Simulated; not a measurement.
```yaml
crystal:
  periodic: [false, false, false]
  atoms:
    - {symbol: C, position_ang: [-0.733278, 0.763336, -0.149825]}
    - {symbol: Si, position_ang: [0.561458, -0.696768, -0.016814]}
    - {symbol: Na, position_ang: [2.194363, -0.780343, 2.210031]}
    - {symbol: H, position_ang: [-1.316986, 0.687103, -1.070110]}
    - {symbol: H, position_ang: [-0.220586, 1.728112, -0.143895]}
    - {symbol: H, position_ang: [-1.420685, 0.740730, 0.699081]}
    - {symbol: H, position_ang: [1.325490, -0.639387, -1.315222]}
    - {symbol: H, position_ang: [-0.262535, -1.945949, -0.199793]}
basis:
  gaussian: {orbitals: def2-TZVPP}
hamiltonian: {xc: {name: B3LYP}, dispersion: d4}
```

Geometry: relaxed with PBE0-D4/def2-TZVP with one coordinate held away from its value at the minimum.

Work out the structure from the coordinates.

The molecule is CH5NaSi. As SMILES it reads `C[SiH2][Na]`. Among its groups: Si–H bond. Coordination: 1 C tetrahedral; 1 Si tetrahedral.

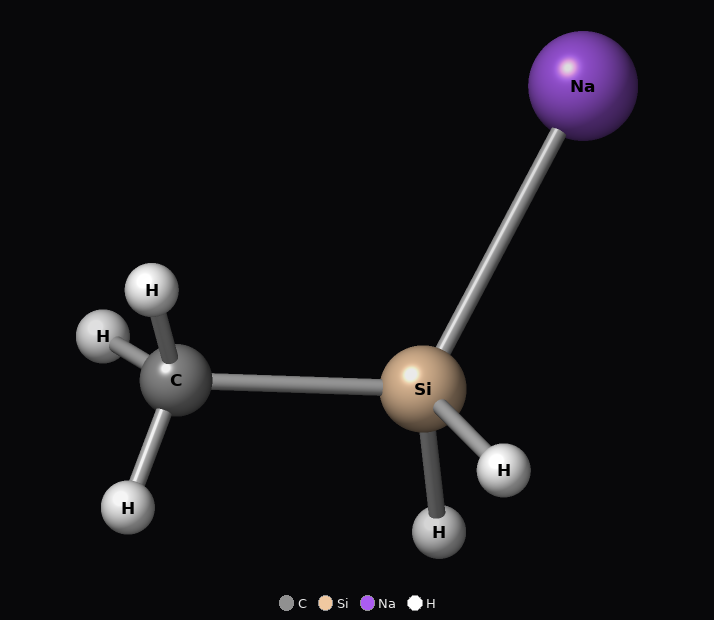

The picture comes from a calculation with the program.

Timing: the run behind this (8 atoms in its input) needed 3.7 s (wall time) on 2 threads (processor not recorded). The program was a development build.
